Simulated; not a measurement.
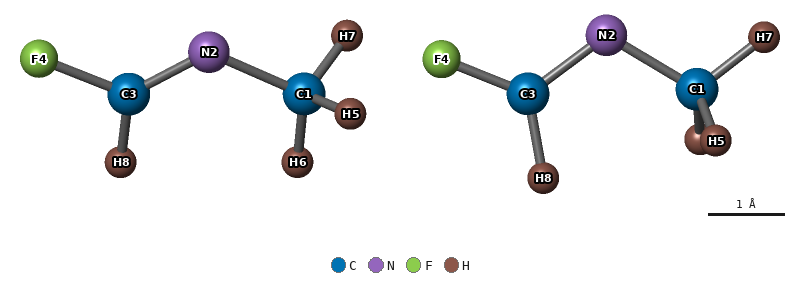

Two geometries of C₂H₄FN, drawn at one scale. One is the start of a relaxation, the other its converged end. Style: ball-and-stick. Shown face on.

All numbers below come from an electronic-structure code, RKS PBE0-D4/def2-SVP. (no spin polarisation; force threshold 0.015 eV/Å; at most 40 steps)

Q: Which of the two is the end point?

A: The left one is the relaxed one. The run was meant to prepare an end point of a later path (torsion) calculation, from a guessed geometry; whether the relaxed structure still is that end point isn't judged here. H8 moves most after the best rigid fit: 0.79 Å. By element the largest moves are H 0.79 Å, N 0.45 Å, F 0.15 Å, C 0.15 Å. Among the contacts that change: C3–F4 1.232 → 1.323 Å, N2–C3 1.295 → 1.244 Å, C1–N2 1.394 → 1.434 Å, C1–H6 1.141 → 1.108 Å. Bond angles that change, for instance: N2–C3–H8 116.2° → 127.6°, F4–C3–H8 122.2° → 111.2°, C1–N2–C3 112.8° → 118.9°. Among other motions, groups turn about C1–N2 by about 60°. The energy falls by 0.583 eV in 20 accepted moves (21 points after the start). The largest force component goes from 6.6 to 0.0033 eV/Å. The line search rejected the trial step at point 3 of the run, counted from 0. The forces were under the threshold at step 7 (counted from 0), but the run went on from there. The run took 72 s on 1 thread of Intel(R) Xeon(R) Processor @ 2.70GHz (shared host), peak memory 0.15 GiB.
